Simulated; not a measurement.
Atomic calculation, with input and output: Hs²⁺

Hs²⁺ (Z = 108, 106 electrons) in the configuration [Rn] 5f14 6d5 7s1. It sits in a hard spherical wall of radius 6 bohr. Computed at this level: scalar-relativistic Kohn-Sham, LDA (Slater exchange, Perdew-Wang correlation), spin-unpolarised, spherical densities, point nucleus (the in-house radial solver).

The input:
```
Z 108
configuration [Rn] 5f14 6d5 7s1 7p0 6f0 7d0
relativity scalar-relativistic
functional lda,pw
spin unpolarised
nucleus point
wall 6 bohr
c 137.035999084
```

Energies in input and log are in hartree, lengths in bohr.

Hardware: 1 CPU thread, shared host.

Output:
```
1s      1   2.0000       -6433.03661246
2s      1   2.0000       -1287.10512728
2p      1   6.0000        -986.23534942
3s      1   2.0000        -341.55904280
3p      1   6.0000        -260.99347462
3d      1  10.0000        -209.37312006
4s      1   2.0000         -95.80583718
4p      1   6.0000         -69.75618329
4d      1  10.0000         -50.10643725
4f      1  14.0000         -31.28626163
5s      1   2.0000         -24.32249480
5p      1   6.0000         -15.74570582
5d      1  10.0000          -8.72455428
5f      1  14.0000          -2.29237726
6s      1   2.0000          -4.60567007
6p      1   6.0000          -2.44603476
6d      1   5.0000          -0.85294917
7s      1   1.0000          -0.88820428
7p      1   0.0000          -0.49931818
6f      1   0.0000          -0.06711451
7d      1   0.0000          -0.10638536
Etot -42603.338833634276
Ekin 55417.49197147804
Encl -112668.69349150184
Eh 15264.841514779291
Exc -616.978828389772
err 1.775455974912823e-08
it 14
```

Slater integrals of the outer shells (hartree):

| integral | value |
| --- | --- |
| F0(6d,6d) | 0.4793 |
| F2(6d,6d) | 0.2552 |
| F4(6d,6d) | 0.1704 |
| F0(6d,7s) | 0.4051 |
| G2(6d,7s) | 0.1510 |
| F0(6d,5f) | 0.6002 |
| F2(6d,5f) | 0.1764 |
| F4(6d,5f) | 0.0877 |
| G1(6d,5f) | 0.0657 |
| G3(6d,5f) | 0.0568 |
| G5(6d,5f) | 0.0451 |
| F0(6d,6p) | 0.5547 |
| F2(6d,6p) | 0.2678 |
| G1(6d,6p) | 0.2962 |
| G3(6d,6p) | 0.1862 |
| F0(6d,7p) | 0.3369 |
| F2(6d,7p) | 0.1354 |
| G1(6d,7p) | 0.0744 |
| G3(6d,7p) | 0.0590 |
| F0(7s,7s) | 0.3661 |

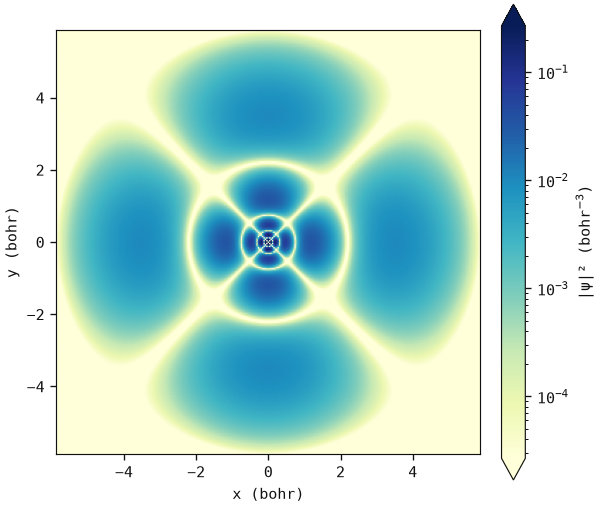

The 7d(x²−y²) orbital. In the xy plane through the nucleus, the colour gives |ψ|² on a logarithmic scale. The radial function comes from the spherical calculation and is multiplied by a real spherical harmonic; the overall sign is chosen so that the largest lobe of P(r) is positive; at the scalar-relativistic level it is the large component. It has two nodal planes at 45° to x and y and 4 radial nodes, at r = 0.124, 0.319, 0.754 and 2.21 bohr; only the outer 3 can be made out at this scale. The outermost maximum of P² lies at 3.90 bohr, ⟨r⟩ = 3.60 bohr, 90 % of the charge lies within 4.85 bohr, and the eigenvalue is −2.89 eV (the orbital is empty).

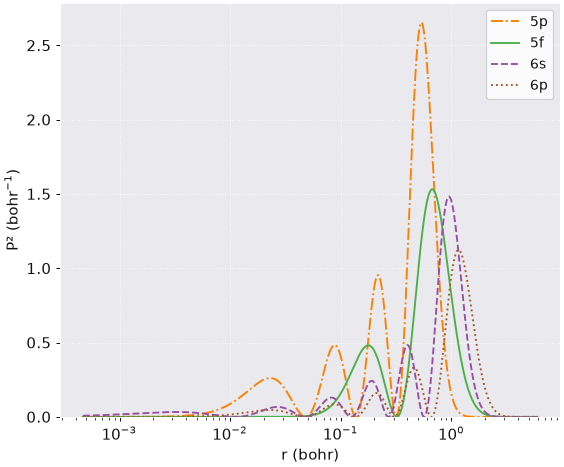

The radial probability densities P² of 5p, 6s, 5f and 6p. 5p: outer maximum at 0.535 bohr, ⟨r⟩ = 0.560 bohr, 3 nodes, eigenvalue −428.5 eV; 5f: outer maximum at 0.670 bohr, ⟨r⟩ = 0.801 bohr, 1 node, eigenvalue −62.4 eV; 6s: outer maximum at 0.949 bohr, ⟨r⟩ = 1.02 bohr, 5 nodes, eigenvalue −125.3 eV; 6p: outer maximum at 1.16 bohr, ⟨r⟩ = 1.29 bohr, 4 nodes, eigenvalue −66.6 eV.

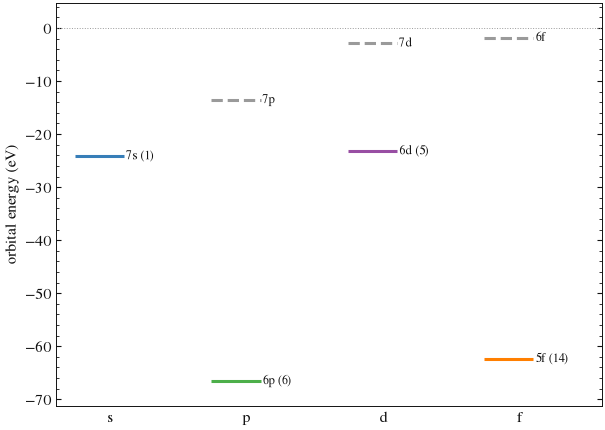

The outer levels are drawn by angular momentum (occupations in brackets, empty levels dashed). The highest occupied level is 6d at −23.2 eV. From the top down the occupied levels run 6d (−23.2 eV), 7s (−24.2 eV), 5f (−62.4 eV), 6p (−66.6 eV). The lowest empty level drawn is 7p at −13.6 eV.

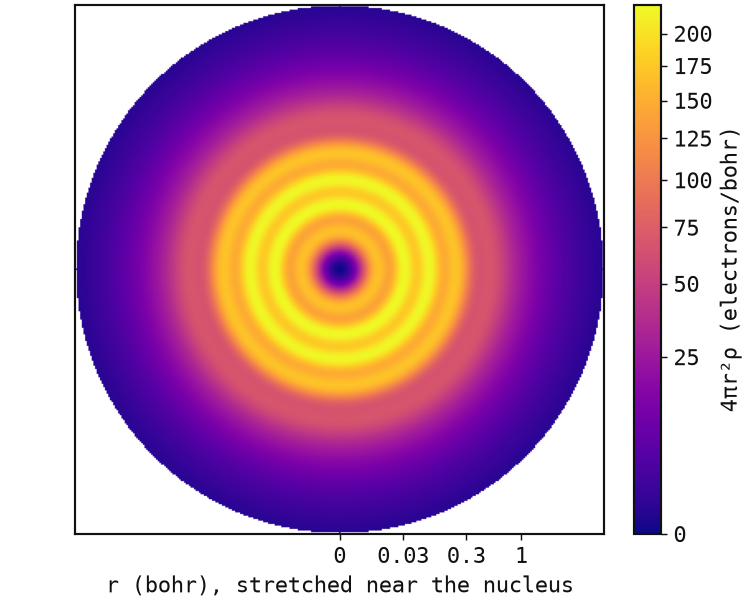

The radial density 4πr²ρ as a disc about the nucleus, with the radius drawn as r to the power 0.3. There are 5 maxima, at r = 0.00579, 0.0328, 0.0952, 0.226 and 0.519 bohr, parted by minima at 0.0131, 0.0584, 0.164 and 0.439 bohr, inside which lie 1.8, 10.5, 30.4 and 63.0 electrons. The outermost maximum rises little above the minimum before it. The configuration has 7 principal shells, so not every shell has a maximum of its own.

Summary:

- outcome: converged
- total energy: −42603.3388 hartree
- kinetic energy: 55417.4920 hartree
- electron–nucleus energy: −112668.6935 hartree
- Hartree energy: 15264.8415 hartree
- exchange–correlation energy: −616.978828 hartree
- radius at density 0.001 e/bohr³: 3.97 bohr
- pressure on the wall: 0.485 GPa
- SCF iterations: 14

Timing: the run behind this needed 0.27 s on one thread (processor not recorded).
